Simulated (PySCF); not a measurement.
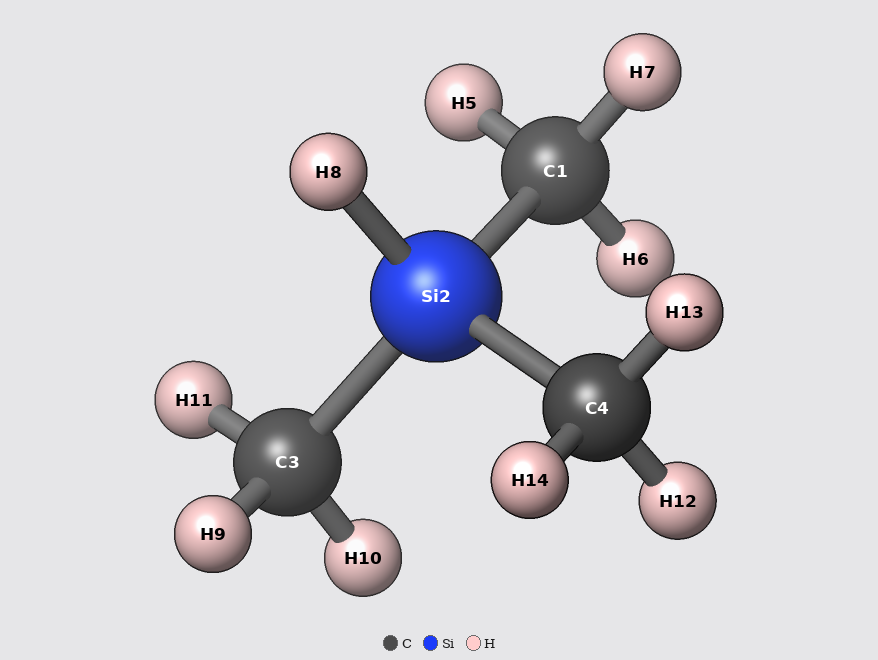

The computed structure is the end point of a PBE0-D3(BJ)/def2-SVP optimisation. No frequency run is at hand to confirm it as a minimum. Properties computed with B3LYP/pcJ-1 indirect spin-spin coupling, non-relativistic, gas phase (PySCF 2.14.0). Isotopes: 13C, 1H, 29Si.

Give the spin–spin coupling constants of these pairs, with the number of bonds between them: C1/Si2, Si2/H8, Si2/C4, Si2/C3, Si2/H7, Si2/H14, Si2/H13, Si2/H11, Si2/H6, Si2/H5, Si2/H12, Si2/H9, Si2/H10.

```csv
pair,bonds apart,J (Hz)
"C1, Si2",1,−49.9
"Si2, H8",1,−194.3
"Si2, C4",1,−49.8
"Si2, C3",1,−49.8
"Si2, H7",2,5.5
"Si2, H14",2,5.5
"Si2, H13",2,5.5
"Si2, H11",2,5.5
"Si2, H6",2,5.9
"Si2, H5",2,5.5
"Si2, H12",2,5.9
"Si2, H9",2,5.5
"Si2, H10",2,5.9
```

The B3LYP/pcJ-1 indirect spin-spin coupling run behind this (14 atoms in its input) took 21 s of wall time on one thread (processor not recorded).
